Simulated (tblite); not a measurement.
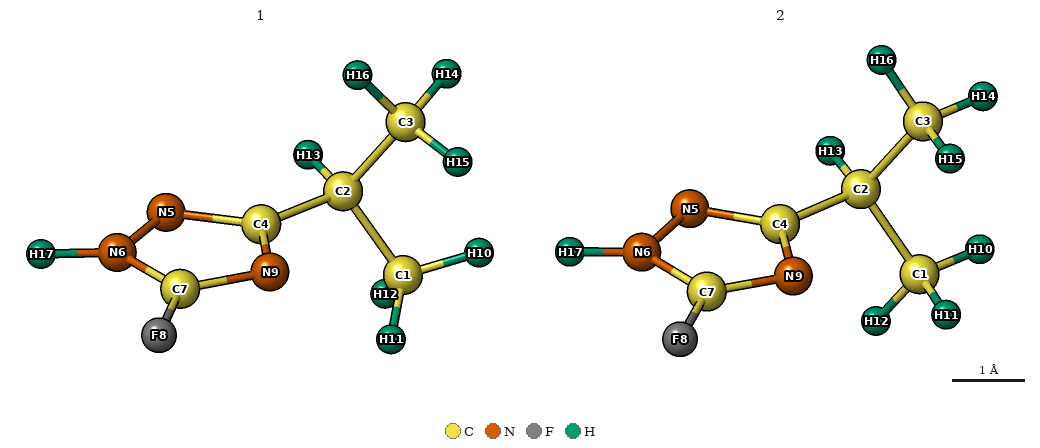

Two geometries of C5H8FN3, drawn at one scale. One is the start of a relaxation, the other its converged end. Style: ball-and-stick. Shown from a free direction.

Method: tblite 0.8.0, GFN2-xTB geometry optimisation, gas phase. 

Which one is relaxed?

Answer. Structure 2 is the relaxed one. After 76 geometry steps the energy has fallen by 17.5 kcal/mol. The atom that moves furthest after the best rigid fit is H10 (0.72 Å). Largest moves by element: H 0.72 Å, F 0.20 Å, C 0.14 Å, N 0.09 Å. Some distances before and after: N6–H17 1.070 → 1.008 Å, C7–N9 1.357 → 1.297 Å, C7–F8 1.373 → 1.316 Å, C4–N5 1.368 → 1.311 Å. Among the angles between lasting bonds that change: N6–C7–F8 126.9° → 121.0°, N5–C4–N9 108.6° → 113.3°, C4–N9–C7 107.2° → 102.9°. Groups turn about C1–C2 by about 40°, C2–C3 by about 20°.

Timing: the GFN2-xTB geometry optimisation behind this (17 atoms in its input) took 0.37 s (wall time) on one thread of Arm Neoverse V2, with a peak memory of 0.18 GiB. The host was shared with other jobs, which can slow a run.
